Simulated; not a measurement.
**Run report: Al$_{3}$Ni$_{2}$, density-of-states calculation**

System: Al$_{3}$Ni$_{2}$ (disordered cell, 10 atoms in the cell).
Method: DFT PBE, scalar-relativistic, plane waves, PAW, no spin polarisation.

It belongs to a series of runs on one base structure; here: atoms packed at random at 1.16 times the crystal's volume, relaxed. Figures and captions count atoms from 1; the log counts them from 0 in places.

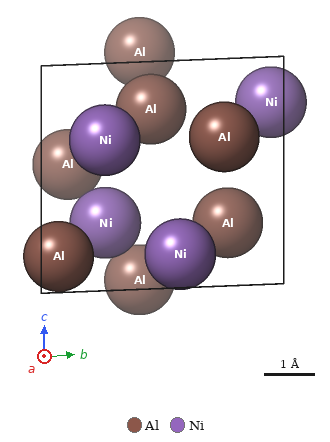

Figure 1. The structure as given in the input (spheres-only view of the cell of the calculation, along the a axis). An atom can appear more than once, as a periodic image.

**Input**
```yaml
crystal:
  lattice:
    - [6.427447, 0.174474, -0.320778]
    - [0.152958, 4.874088, 0.090479]
    - [-0.462864, 0.070019, 4.594918]
  atoms:
    - { symbol: Al, position: [0.4301774662, 0.7693141096, 0.2777672382] }
    - { symbol: Al, position: [0.1083305076, 0.4051876581, 0.0424836492] }
    - { symbol: Al, position: [0.164413267, 0.1088922755, 0.5618714721] }
    - { symbol: Al, position: [0.8347714408, 0.7548750117, 0.656257106] }
    - { symbol: Al, position: [0.7943948785, 0.0710442415, 0.1592112149] }
    - { symbol: Al, position: [0.4745227464, 0.4523390796, 0.7908387219] }
    - { symbol: Ni, position: [0.8245082115, 0.2616642939, 0.6623370233] }
    - { symbol: Ni, position: [0.4489076707, 0.2639211217, 0.2991409206] }
    - { symbol: Ni, position: [0.504211234, 0.9476641777, 0.8004398999] }
    - { symbol: Ni, position: [0.7692193401, 0.5733254399, 0.1479081616] }
basis:
  ecutwfc: 420
kpoints:
  mp_grid: { grid: [5, 6, 7] }
hamiltonian:
  xc: pbe
scf:
  occupations: { method: gaussian, width: 0.1 }
  n_extra_bands: 8
output:
  forces: true
  stress: true
  eigenvalues: true
  populations: true
  dos:
    method: { smearing: { sigma: 0.1, scheme: gaussian } }
    projected: true
    de: 0.02
  write_density: true
  write_potential: true
  elf: true
  volumetric_format: npy
```

Hardware: 2 threads of Intel Xeon @ 2.50GHz (Skylake/Cascade Lake), 189 GiB of memory available, shared host.

Launch command:
```bash
dft run input.yaml --threads 2 --pin off --max-ram 5120MiB --backend cpu --events-out ev --progress --plain --runs-dir out
```

**The program's output**
```
scf.n_extra_bands = 8 over 45 filled bands (N_el = 90.0): the run solves 53 bands
Engine: dft, x86_64-unknown-linux-gnu
Pseudopotentials: kind: paw
Pseudopotential: Al, paw, valence charge 3, recommended cutoff 420 eV (normal), Al.paw
Pseudopotential: Ni, paw, valence charge 18, recommended cutoff 420 eV (normal), Ni.paw
Functional definition: PBE
  parameter kappa = 0.804
  parameter beta = 0.06672455060314922
  exchange = pbe_x(kappa = kappa, mu = beta*pi^2/3)
  correlation = pbe_c(beta = beta)
Crystal: 10 atoms, lattice volume = 143.052 Å³
Basis set: ecut = 420 eV, 2789 PW (Γ), exchange–correlation on 90×72×64 points (8 copies of the dense FFT grid, shifted against one another)
Bands: 53, of which v1, the nominal top of the filled ones, is band 45 counted from 1 (44 counted from 0)
Symmetry: 1 space group operations
Space group: P1 (ITA 1), of the structure as read, at distance tolerance 5.2e-5 Å
k-points: 106 of 210 (time reversal used)
Non-local potential: Al, projectors of the file, l = 0: 2, l = 1: 2, l = 2: 1
Non-local potential: Ni, projectors of the file, l = 0: 3, l = 1: 2, l = 2: 3, l = 3: 1
PAW form: soft (Blöchl's): semilocal exchange-correlation on the pseudo side does not see the compensation charge
PAW one-centre angular grid: Al, 110 points (default); XC on 64 Gauss nodes
PAW one-centre angular grid: Ni, 590 points (default); XC on 64 Gauss nodes
Initial density: superposition of atomic densities (neutral atoms: chi_scale 0, normalization atom), corrected by the library's trained network
Initial wavefunctions: pseudopotential atomic-orbital guess
Functional: x = pbe(κ = 0.804, μ = 0.2195149727645171), c = pbe(β = 0.06672455060314922)
SCF iter   1: F=—  HF=-26588.083508 eV  |F-HF|=—  |Δ(HF+E_count)|=         —  Δρ=3.81e-3  dr2=1.77e-2  ethr=1.77e-3  ⟨swp⟩=7.6  Hψ=22934  notcnv=0  defer=9
preconditioner: auto → Kerker (q_TF=auto, 2.526 Å⁻¹)  [metal: Δε(μ)=0.003 eV  Ē_g=5.443 eV  σ=0.100 eV  W_gap=0.02  n_scr=34 (ndim 8)  ℏωp=23.6 eV  f_vac=0.000  D(μ)=3.48/eV (n_scr^D=24)]
SCF iter   2: F=—  HF=-26588.083199 eV  |F-HF|=—  |Δ(HF+E_count)|=   3.09e-4  Δρ=2.00e-3  dr2=7.96e-3  ethr=1.97e-5  ⟨swp⟩=2.2  Hψ=10759  notcnv=0  defer=9
SCF iter   3: F=—  HF=-26588.082546 eV  |F-HF|=—  |Δ(HF+E_count)|=   6.53e-4  Δρ=7.98e-4  dr2=2.54e-3  ethr=8.84e-6  ⟨swp⟩=1.0  Hψ=5398  notcnv=0  defer=9
SCF iter   4: F=—  HF=-26588.082131 eV  |F-HF|=—  |Δ(HF+E_count)|=   4.15e-4  Δρ=1.87e-4  dr2=1.86e-4  ethr=2.82e-6  ⟨swp⟩=2.0  Hψ=8124  notcnv=0  defer=9
SCF iter   5: F=—  HF=-26588.082095 eV  |F-HF|=—  |Δ(HF+E_count)|=   3.57e-5  Δρ=7.93e-5  dr2=1.26e-5  ethr=2.07e-7  ⟨swp⟩=2.0  Hψ=8213  notcnv=0  defer=9
SCF iter   6: F=—  HF=-26588.082097 eV  |F-HF|=—  |Δ(HF+E_count)|=   2.00e-6  Δρ=5.48e-5  dr2=3.56e-6  ethr=1.40e-8  ⟨swp⟩=2.0  Hψ=8494  notcnv=0  defer=9
SCF iter   7: F=—  HF=-26588.082097 eV  |F-HF|=—  |Δ(HF+E_count)|=   1.34e-7  Δρ=2.09e-5  dr2=6.12e-7  ethr=3.95e-9  ⟨swp⟩=2.0  Hψ=7026  notcnv=0  defer=9
SCF iter   8: F=—  HF=-26588.082097 eV  |F-HF|=—  |Δ(HF+E_count)|=   5.46e-9  Δρ=1.00e-5  dr2=1.02e-7  ethr=6.80e-10  ⟨swp⟩=2.9  Hψ=8792  notcnv=0  defer=9
SCF iter   9: F=-26588.082097 eV  HF=-26588.082097 eV  |F-HF|=1.15e-8  |Δ(HF+E_count)|=   1.54e-8  Δρ=3.40e-6  dr2=1.33e-8  ethr=1.11e-10  ⟨swp⟩=12.4  Hψ=37996  notcnv=0
SCF 1 converged in 9 iterations: F = -26588.082097 eV  dr2 = 1.33e-8
  greatest PAW one-centre occupation: 1.001 electrons in one spin orbital (limit 2), on the Ni atom at site 8 (counted from 0), in its partial waves of l = 1
SCF converged after 9 iterations
Free energy (F): -26588.082097 eV
Harris-Foulkes:  -26588.082097 eV  (|F-HF|=1.15e-8)
Internal energy: -26588.064593 eV  (E = F + TS)
E sigma→0 (E₀):  -26588.073345 eV
Entropy (-TS):   -0.017504 eV (-1.750 meV/atom)
Fermi energy:    10.723929 eV
--- Per-component energies (eV) ---
  E_band       = -1572.181814
  E_kinetic    = 1281.867120
  E_local      = -21932.277202  (includes V_loc(G=0)·N_el)
  E_nonlocal   = 2606.385110
  E_hartree    = 9613.293953
  E_xc         = -581.587098
  E_vxc        = -616.373222  (∫ρ·V_xc dr)
  E_paw        = -9331.152906  (= ΣΔE_a)
  E_vpaw       = -2138.388601  (= ΣTr[D̂ρ^β])
  E_aug_tail   = 0.002055  (compensation charges beyond the density's cutoff)
  E_ewald      = -8244.595625
  E_smearing   = -0.017504  (= −TS)
  E_closure    = -0.000000  (closes the sum)
  Σ components = -26588.082097   (vs F -26588.082097, Δ=0.00e0)
--- Forces (eV/Å), atoms counted from 1 ---
  atom   1  Al     0.02755856    -0.04005177    -0.02212283
  atom   2  Al    -0.05182116     0.12165397     0.07480879
  atom   3  Al     0.00304522    -0.10174005     0.06572796
  atom   4  Al     0.01592293     0.01596971     0.02452772
  atom   5  Al    -0.06759906    -0.03134398    -0.01426738
  atom   6  Al     0.08401074     0.04811212    -0.00763404
  atom   7  Ni     0.06643040    -0.04591812    -0.05908770
  atom   8  Ni    -0.07889898     0.02875161     0.00493359
  atom   9  Ni     0.02857543    -0.01336048    -0.04242546
  atom  10  Ni    -0.02722459     0.01793002    -0.02445732
  max |Σ_I F_I| component: 3.33e-6 eV/Å
--- Stress (GPa, compression-positive) ---
        0.264769       0.256445      -0.163047
        0.256445       1.312434       0.012731
       -0.163047       0.012731      -1.315372
  P = ⅓ Tr σ = 0.0873 GPa (0.873 kbar)
--- Band table (eV; the first three rows and the last of 106) ---
  k-point 0: bands = ["-92.6270", "-92.5872", "-92.5625", "-92.5393", "-53.0829", "-53.0624", "-53.0365", "-53.0237", "-53.0161", "-53.0018", "-52.9969", "-52.9801", "-52.9216", "-52.9182", "-52.8952", "-52.8837", "0.2636", "3.5311", "4.0122", "5.5174", "5.6152", "6.1976", "6.9928", "7.2638", "7.4729", "7.6962", "7.8096", "7.8733", "7.9765", "8.1020", "8.3178", "8.4207", "8.6219", "8.6255", "8.7198", "8.7628", "8.7991", "8.8496", "8.9515", "9.1056", "9.2034", "9.3127", "9.4433", "10.1123", "10.7731", "10.9525", "11.1684", "12.3548", "12.9260", "13.3811", "13.6989", "14.4110", "14.5043"]
  k-point 1: bands = ["-92.6270", "-92.5872", "-92.5625", "-92.5393", "-53.0830", "-53.0624", "-53.0364", "-53.0238", "-53.0160", "-53.0023", "-52.9963", "-52.9801", "-52.9218", "-52.9178", "-52.8954", "-52.8839", "0.4101", "3.6006", "4.1882", "4.8623", "5.7188", "6.1019", "7.0768", "7.2319", "7.3774", "7.6168", "7.7352", "7.8933", "8.0091", "8.1004", "8.2199", "8.4119", "8.4777", "8.6249", "8.6876", "8.7687", "8.8291", "8.9715", "9.0673", "9.1034", "9.1591", "9.3142", "9.4573", "10.3798", "10.7845", "10.9456", "11.2450", "12.4514", "12.8428", "12.9069", "13.3530", "13.7580", "14.6951"]
  k-point 2: bands = ["-92.6270", "-92.5871", "-92.5625", "-92.5393", "-53.0831", "-53.0626", "-53.0362", "-53.0239", "-53.0157", "-53.0033", "-52.9951", "-52.9802", "-52.9220", "-52.9169", "-52.8959", "-52.8842", "0.8455", "3.6775", "3.8538", "4.6607", "5.4979", "6.2305", "6.8076", "7.0851", "7.3386", "7.5134", "7.7631", "7.8682", "7.9953", "8.0408", "8.2049", "8.3055", "8.4443", "8.5625", "8.6560", "8.8258", "8.9180", "9.0002", "9.0693", "9.1301", "9.2301", "9.3678", "9.4395", "10.2442", "10.4911", "10.9488", "11.3963", "12.2086", "12.5489", "12.9774", "13.5807", "13.7676", "14.3487"]
  k-point 105: bands = ["-92.6270", "-92.5872", "-92.5625", "-92.5393", "-53.0830", "-53.0625", "-53.0364", "-53.0239", "-53.0158", "-53.0024", "-52.9963", "-52.9802", "-52.9218", "-52.9177", "-52.8955", "-52.8838", "1.0250", "2.0876", "4.6249", "5.3779", "5.7866", "6.2274", "6.7738", "7.2022", "7.3377", "7.5989", "7.7361", "7.8418", "8.0129", "8.1118", "8.2421", "8.3762", "8.4753", "8.5701", "8.5879", "8.7305", "8.8389", "8.9250", "9.0157", "9.1506", "9.2402", "9.3261", "9.6440", "10.4901", "10.7237", "11.1968", "11.7705", "11.9674", "12.3198", "12.5593", "13.3068", "13.8838", "14.5754"]
--- Löwdin populations: 10 sites ---
  site symbol       q [e]
     0     Al      3.1659
     1     Al      3.1435
     2     Al      3.1206
     3     Al      3.1948
     4     Al      3.2675
     5     Al      3.2514
     6     Ni     17.5110
     7     Ni     17.5092
     8     Ni     17.5324
     9     Ni     17.5223
  spilling = 0.008682 (of n_electrons = 90.000000)
```

**File populations.tsv**
```
# site	symbol	l	j	q
# orbitals = lowdin
# n_electrons = 90.000000
# spilling = 0.008682
0	Al	0_3S	-	0.949503
0	Al	1_3P	-	2.216439
1	Al	0_3S	-	0.957672
1	Al	1_3P	-	2.185799
2	Al	0_3S	-	0.957001
2	Al	1_3P	-	2.163617
3	Al	0_3S	-	0.952617
3	Al	1_3P	-	2.242154
4	Al	0_3S	-	0.936034
4	Al	1_3P	-	2.331433
5	Al	0_3S	-	0.937102
5	Al	1_3P	-	2.314304
6	Ni	0_3S	-	1.981620
6	Ni	0_4S	-	0.543867
6	Ni	1_3P	-	5.992153
6	Ni	2_3D	-	8.993410
7	Ni	0_3S	-	1.981570
7	Ni	0_4S	-	0.545838
7	Ni	1_3P	-	5.992281
7	Ni	2_3D	-	8.989536
8	Ni	0_3S	-	1.980549
8	Ni	0_4S	-	0.545466
8	Ni	1_3P	-	5.991461
8	Ni	2_3D	-	9.014885
9	Ni	0_3S	-	1.981174
9	Ni	0_4S	-	0.543134
9	Ni	1_3P	-	5.991670
9	Ni	2_3D	-	9.006315
```

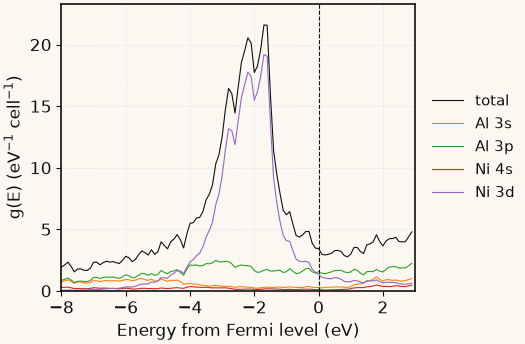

Figure 2. Density of states (projected on Löwdin-orthogonalised atomic shells), with energies from the Fermi level. There are states at the Fermi level: a metal at this level of theory.

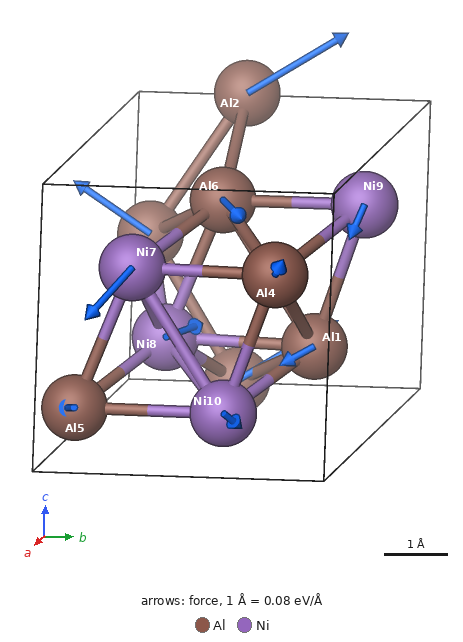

Figure 3. Forces on the atoms as blue arrows (ball-and-stick view of the cell of the calculation, seen slightly off an axis; atoms are numbered from 1 in the order of the input). The largest act on Al2 (0.15 eV/Å); Al3 (0.12 eV/Å); Ni7 (0.10 eV/Å); Al6 (0.10 eV/Å), among others. The geometry is not a stationary point of this energy.

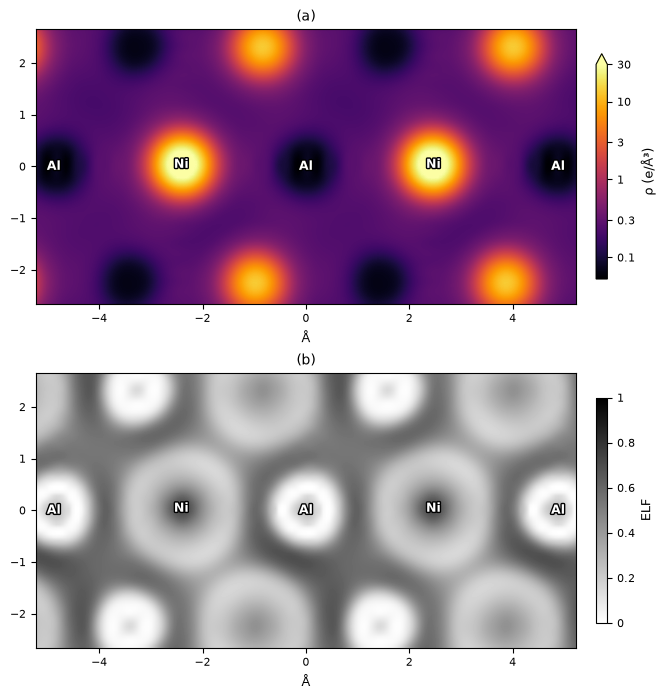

Figure 4. (a) valence electron density; (b) ELF on the (100) plane of the calculation cell. Al–Ni (2.41 Å): ρ is about 0.35 e/Å³ halfway; the ELF is about 0.40 at the midpoint (metallic bonding. Al–Ni (2.47 Å): ρ is about 0.34 e/Å³ halfway; the ELF peaks at about 0.60 between the atoms. Away from the nuclei the density in this plane falls to 0.2 e/Å³ at its lowest. The strong features right at Ni lie inside the PAW spheres (semicore, d or f shells) and say nothing about bonding. In a PAW calculation such maps are meaningful between the atoms, not at the nuclei.

**Key numbers**

| quantity | value |
| --- | --- |
| outcome | converged |
| electrons treated | 90 |
| free energy | −26588.0821 eV |
| Fermi energy | 10.724 eV |
| gap on the k-point mesh | none (metallic) |
| pressure | 0.09 GPa |
| largest force (length of the vector) | 0.152 eV/Å |
| wall time | 98 s (CPU time 3.2 min) |
| peak memory | 0.79 GiB |

The run has no spin polarisation, so a magnetic state may lie lower.
